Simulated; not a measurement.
**Wannier-function calculation of BiB**

BiB (P6₃/mmc, 4 atoms in the cell), computed with maximally localised Wannier functions of PBE bands, plane waves, PAW, no spin polarisation.

The structure was built on a prototype by a generator. The geometry comes from this level: r2SCAN. It belongs to a series of runs on one base structure; here: anion s p. Figures and captions count atoms from 1; the log counts them from 0 in places.

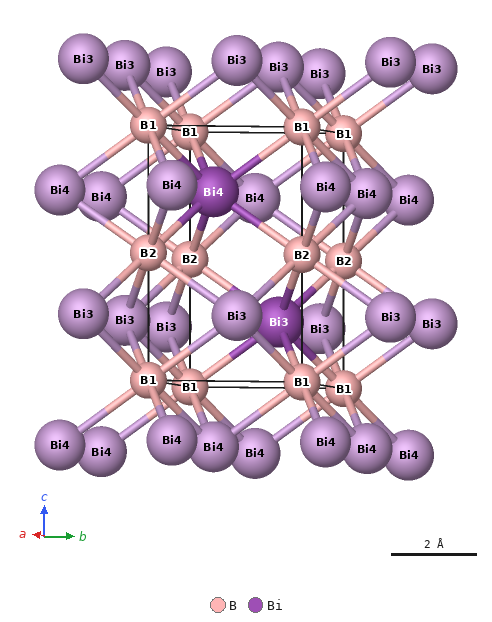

Figure 1. The structure (ball-and-stick view of the cell of the calculation, seen at an oblique angle; neighbours outside the cell are drawn fainter; atoms are numbered from 1 in the order of the input). Near neighbours in the crystal (not all of them lie inside the picture): B has 6 Bi at 2.65 Å; Bi has 6 B at 2.65 Å.

## Key numbers

| quantity | value |
| --- | --- |
| outcome | converged |
| space group (tolerance 0.01 Å) | P6₃/mmc (194) |
| electrons treated | 36 |
| free energy | −25099.9368 eV |
| total spread of the Wannier functions | 30.678 Å² |
| Fermi energy | 11.856 eV |
| band gap | none (metallic) |
| hardware | 4 threads of AMD EPYC (Zen 3), 189 GiB of memory available, shared host |
| wall time | 5.4 s (CPU time 17 s) |
| peak memory | 0.38 GiB |

## Notes

Warnings of the run: the eigensolver left some states unconverged. Spin–orbit coupling is left out, which matters for Bi.

## Input
```yaml
crystal:
  lattice:
    - [3.7741677106, 0.0, 0.0]
    - [-1.8870838553, 3.2685251155, 0.0]
    - [0.0, 0.0, 6.0627271662]
  atoms:
    - { symbol: B, position: [0.0, 0.0, 0.0] }
    - { symbol: B, position: [0.0, 0.0, 0.5] }
    - { symbol: Bi, position: [0.3333333333, 0.6666666667, 0.25] }
    - { symbol: Bi, position: [0.6666666667, 0.3333333333, 0.75] }
kpoints:
  mp_grid: { grid: [6, 6, 4] }
  band_path:
    path:
      - [[0.0, 0.0, 0.0], [0.5, -2.696863265031e-17, 0.0], [0.3333333333333, 0.3333333333333, 0.0], [0.0, 0.0, 0.0], [0.0, 0.0, 0.5], [0.5, -2.696863265031e-17, 0.5], [0.3333333333333, 0.3333333333333, 0.5], [0.0, 0.0, 0.5]]
      - [[0.5, -2.696863265031e-17, 0.5], [0.5, -2.696863265031e-17, 0.0]]
      - [[0.3333333333333, 0.3333333333333, 0.5], [0.3333333333333, 0.3333333333333, 0.0]]
    npoints: 10
hamiltonian:
  xc: pbe
scf:
  occupations: { method: fermi_dirac, width: 0.02 }
  n_extra_bands: 6
output:
  forces: false
  stress: false
  eigenvalues: true
  wannier:
    kmesh: [6, 6, 2]
    projections: [{ species: B, l: s, shell: 2 }, { species: B, l: p, shell: 2 }]
    minimise: true
    write_hr: true
    conv_tol: 1.0e-08
    max_iter: 3000
```

## File wannier.win
```
! dft wannier90 interface
! projections by site (counted from 0) and shell: 0 2S, 1 2S, 0 2P, 1 2P
! states of the run's bands (counted from 1): combinations of 13-23
! their least projectability: 0.1975
num_bands = 8
num_wann  = 8
num_iter  = 2000
conv_tol = 1e-8
conv_window = 5
guiding_centres = true
shell_list = 2 1
write_hr = true

begin unit_cell_cart
Ang
       3.7741677105869775                      0.0                      0.0
      -1.8870838552934888        3.268525115511278                      0.0
                      0.0                      0.0             6.0627271662
end unit_cell_cart

begin atoms_frac
B                        0.0                      0.0                      0.0
B                        0.0                      0.0                      0.5
Bi        0.3333333333333333       0.6666666666666667                     0.25
Bi        0.6666666666666667       0.3333333333333333                     0.75
end atoms_frac

mp_grid = 6 6 2
```

Command:
```bash
dft run input.yaml --threads 4 --pin off --max-ram 3686MiB --backend cpu --events-out ev --progress --plain --runs-dir out
```

## The program's output
```
scf.n_extra_bands = 6 over 18 filled bands (N_el = 36.0): the run solves 24 bands
Engine: dft, x86_64-unknown-linux-gnu
Pseudopotentials: kind: paw
Pseudopotential: B, paw, valence charge 3, recommended cutoff 420 eV (normal), B.paw
Pseudopotential: Bi, paw, valence charge 15, recommended cutoff 420 eV (normal), Bi.paw
Functional definition: PBE
  parameter kappa = 0.804
  parameter beta = 0.06672455060314922
  exchange = pbe_x(kappa = kappa, mu = beta*pi^2/3)
  correlation = pbe_c(beta = beta)
Crystal: 4 atoms, lattice volume = 74.790 Å³
Basis set: ecut = 420 eV, 1461 PW (Γ)
Bands: 24, of which v1, the nominal top of the filled ones, is band 18 counted from 1 (17 counted from 0)
Symmetry: 24 space group operations
Space group: P63/mmc (ITA 194), of the structure as read, at distance tolerance 4.2e-5 Å
k-points: 21 of 144
Non-local potential: B, projectors of the file, l = 0: 2, l = 1: 2, l = 2: 1
Non-local potential: Bi, projectors of the file, l = 0: 2, l = 1: 2, l = 2: 2, l = 3: 2
PAW form: soft (Blöchl's): semilocal exchange-correlation on the pseudo side does not see the compensation charge
PAW one-centre angular grid: B, 110 points (default); XC on 64 Gauss nodes
PAW one-centre angular grid: Bi, 590 points (default); XC on 64 Gauss nodes
Initial density: superposition of atomic densities (neutral atoms: chi_scale 0, normalization atom), corrected by the library's trained network
Initial wavefunctions: pseudopotential atomic-orbital guess
Functional: x = pbe(κ = 0.804, μ = 0.2195149727645171), c = pbe(β = 0.06672455060314922)
SCF iter   1: F=—  HF=-25099.939103 eV  |F-HF|=—  |Δ(HF+E_count)|=         —  Δρ=2.74e-3  dr2=5.84e-3  ethr=1.77e-3  ⟨swp⟩=6.5  Hψ=2398  notcnv=0
preconditioner: auto → Kerker (q_TF=auto, 2.415 Å⁻¹)  [metal: Δε(μ)=0.041 eV  Ē_g=18.305 eV  σ=0.020 eV  W_gap=0.46  n_scr=22 (ndim 8)  ℏωp=25.8 eV  f_vac=0.000  D(μ)=2.30/eV (n_scr^D=22)]
SCF iter   2: F=—  HF=-25099.937239 eV  |F-HF|=—  |Δ(HF+E_count)|=   1.86e-3  Δρ=1.57e-3  dr2=2.18e-3  ethr=1.62e-5  ⟨swp⟩=2.2  Hψ=1110  notcnv=0  defer=19
SCF iter   3: F=—  HF=-25099.936922 eV  |F-HF|=—  |Δ(HF+E_count)|=   3.17e-4  Δρ=4.42e-4  dr2=1.78e-4  ethr=6.06e-6  ⟨swp⟩=2.0  Hψ=651  notcnv=0  defer=19
SCF iter   4: F=—  HF=-25099.936861 eV  |F-HF|=—  |Δ(HF+E_count)|=   6.09e-5  Δρ=1.78e-4  dr2=2.94e-5  ethr=4.95e-7  ⟨swp⟩=3.0  Hψ=908  notcnv=0  defer=19
SCF iter   5: F=—  HF=-25099.936821 eV  |F-HF|=—  |Δ(HF+E_count)|=   4.02e-5  Δρ=5.01e-5  dr2=1.61e-6  ethr=8.16e-8  ⟨swp⟩=2.1  Hψ=812  notcnv=0  defer=19
SCF iter   6: F=-25099.936822 eV  HF=-25099.936822 eV  |F-HF|=8.59e-9  |Δ(HF+E_count)|=   8.73e-7  Δρ=1.22e-5  dr2=8.68e-8  ethr=2.78e-10  ⟨swp⟩=5.7  Hψ=1892  notcnv=0
SCF 1 converged in 6 iterations: F = -25099.936822 eV  dr2 = 8.68e-8
  greatest PAW one-centre occupation: 0.988 electrons in one spin orbital (limit 2), on the Bi atom at site 3 (counted from 0), in its partial waves of l = 2
```

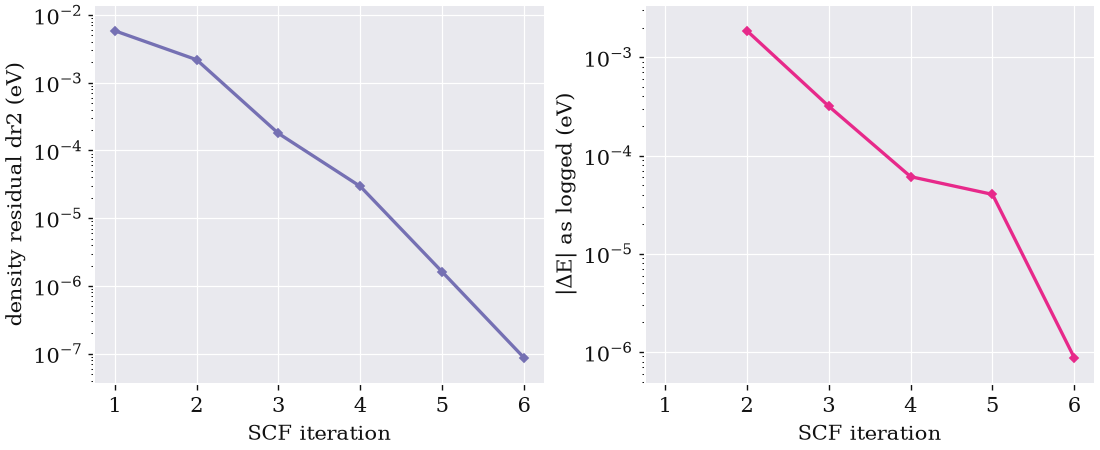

Figure 2. Convergence of the self-consistent field: density residual dr2 and size of the energy change against the SCF iteration. The residual falls at every step.

```
NSCF: frozen V_eff on 93 k-points
NSCF: frozen V_eff on 18 k-points
WARN: eigensolver did not converge in 2 slots of this pass, the one above among them; of largest residual over every band (k=13): 1 band(s) unlocked (lowest unlocked band 23, counted from 0; max residual 1.04e-4 eV among the unlocked bands, 1.04e-4 eV over every band); of lowest unlocked band (k=9): band 23
the Wannier pass solved 18 of the 72 points of its mesh, and has the states at the others by symmetry: states obtained by the crystal's operations at points that were solved too leave a residual of 3.93e-13 eV (read by the count's bands and the next), within 8.33e-6 eV
NSCF: frozen V_eff on 18 k-points
the Wannier pass solved 18 of the 72 points of its mesh, and has the states at the others by symmetry: states obtained by the crystal's operations at points that were solved too leave a residual of 3.86e-13 eV (read by the count's bands and the next), within 8.33e-6 eV
SCF converged after 6 iterations
Free energy (F): -25099.936822 eV
Harris-Foulkes:  -25099.936822 eV  (|F-HF|=8.59e-9)
Internal energy: -25099.934128 eV  (E = F + TS)
E sigma→0 (E₀):  -25099.935475 eV
Entropy (-TS):   -0.002693 eV (-0.673 meV/atom)
Fermi energy:    11.855569 eV
--- Per-component energies (eV) ---
  E_band       = -122.117263
  E_kinetic    = 687.124568
  E_local      = -2807.883460  (includes V_loc(G=0)·N_el)
  E_nonlocal   = 1149.659665
  E_hartree    = 894.028421
  E_xc         = -362.585237
  E_vxc        = -359.508377  (∫ρ·V_xc dr)
  E_paw        = -21484.947158  (= ΣΔE_a)
  E_vpaw       = -579.571025  (= ΣTr[D̂ρ^β])
  E_aug_tail   = -0.000860  (compensation charges beyond the density's cutoff)
  E_ewald      = -3175.330068
  E_smearing   = -0.002693  (= −TS)
  E_closure    = -0.000000  (closes the sum)
  Σ components = -25099.936822   (vs F -25099.936822, Δ=0.00e0)
--- Band table (eV; the first three rows and the last of 21) ---
  k-point 0: bands = ["-11.1089", "-11.1089", "-11.0971", "-11.0967", "-11.0967", "-11.0932", "-11.0812", "-11.0812", "-11.0296", "-11.0296", "-2.2661", "0.5117", "3.6573", "10.8571", "11.2648", "11.2648", "12.5403", "13.2670", "13.2670", "13.3808", "13.3808", "13.5448", "16.1159", "17.5205"]
  k-point 1: bands = ["-11.1138", "-11.1138", "-11.1026", "-11.1026", "-11.0962", "-11.0935", "-11.0669", "-11.0669", "-11.0330", "-11.0330", "-2.0257", "-0.2546", "4.8703", "9.6593", "11.4089", "11.4089", "12.4851", "12.4851", "12.4893", "13.2787", "14.3137", "14.3137", "16.3272", "16.7603"]
  k-point 2: bands = ["-11.1122", "-11.1122", "-11.1122", "-11.1122", "-11.0945", "-11.0945", "-11.0459", "-11.0459", "-11.0459", "-11.0459", "-1.3205", "-1.3205", "7.2075", "7.2075", "11.8286", "11.8286", "11.8286", "11.8286", "12.7939", "12.7939", "15.4775", "15.4775", "15.4775", "15.4775"]
  k-point 20: bands = ["-11.1112", "-11.1112", "-11.0907", "-11.0907", "-11.0729", "-11.0729", "-11.0597", "-11.0597", "-11.0201", "-11.0201", "1.2272", "1.2272", "4.6023", "4.6023", "6.5487", "6.5487", "11.3849", "11.3849", "13.0769", "13.0769", "13.5288", "13.5288", "18.1142", "18.1142"]
Wannier search: line search 1 of at most 3000: gauge-dependent spread (as the search counts it) 9.1452346 Å², largest recent change 2.4e-1 Å² and fall left 1.9e-3 Å² against conv_tol 1.0e-8 Å², 0 stops escaped
```

## File wannier.spreads.toml
```
omega_i_ang2 = 24.905861661224435
omega_d_ang2 = 0.08147170528139858
omega_od_ang2 = 5.691043175298916
omega_total_ang2 = 30.67837654180475
least_projectability = 0.19747935117706464
b_vectors_match_mmn = true
n_iter = 78
converged = true
rejected_fitted_steps = 1

[[wannier]]
r = [-0.0000030385100504192356, -0.00001382754430995635, -0.7496044772387636]
spread = 3.6156915770287705

[[wannier]]
r = [-0.000024325976098536042, -0.00000903876787115139, 3.7809674498387777]
spread = 3.615692334431781

[[wannier]]
r = [-0.615329931152158, -0.3552683661195671, 2.781872992850998]
spread = 3.9078253272652343

[[wannier]]
r = [-0.6153416844598666, -0.35525859519401376, 0.24947488071205212]
spread = 3.907829674037552

[[wannier]]
r = [0.6153394693591706, -0.355267331932177, 0.24947028568218488]
spread = 3.9078313353758922

[[wannier]]
r = [0.0000021995331392555836, 0.7105383663370655, 2.781906578843089]
spread = 3.9078337885308656

[[wannier]]
r = [0.000005386817821740974, 0.7105396596265044, 0.24945225119896333]
spread = 3.907836240012051

[[wannier]]
r = [0.6153516776528817, -0.35526105901155197, 2.7819144379002587]
spread = 3.9078362651225014

[[curvature_check]]
after_line_search = 15
omega_tilde_before_ang2 = 9.124733836732387
krylov_steps = 73
lowest_ritz_value_ang2 = -4.310881553363259
residual_ang2 = 3.2628942011761174e-19
settled = true
first_negative_step = 3
curvature_along_ang2 = -4.28738526097381
angle_rad = 1.1857474689523069
omega_tilde_after_ang2 = 6.211787842418366
outcome = "escaped"

[[curvature_check]]
after_line_search = 78
omega_tilde_before_ang2 = 5.772514880580315
krylov_steps = 50
lowest_ritz_value_ang2 = 0.014306978577792062
residual_ang2 = 1.400737959199432e-10
settled = true
outcome = "no-negative-curvature"
```

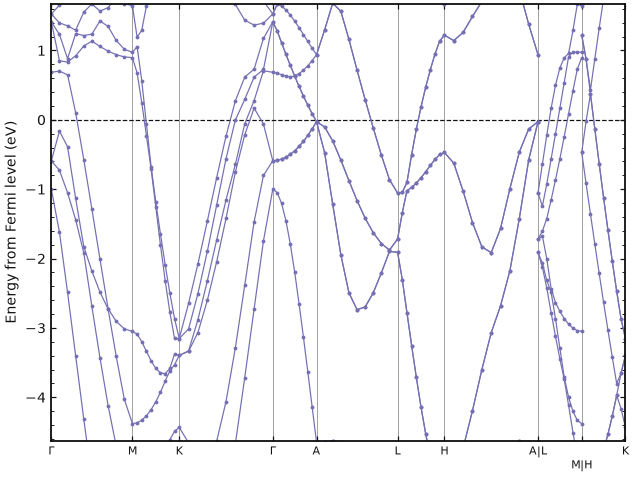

Figure 3. Band structure along Γ–M–K–Γ–A–L–H–A|L–M|H–K, with energies from the Fermi level. Bands cross the Fermi level: a metal at this level of theory.
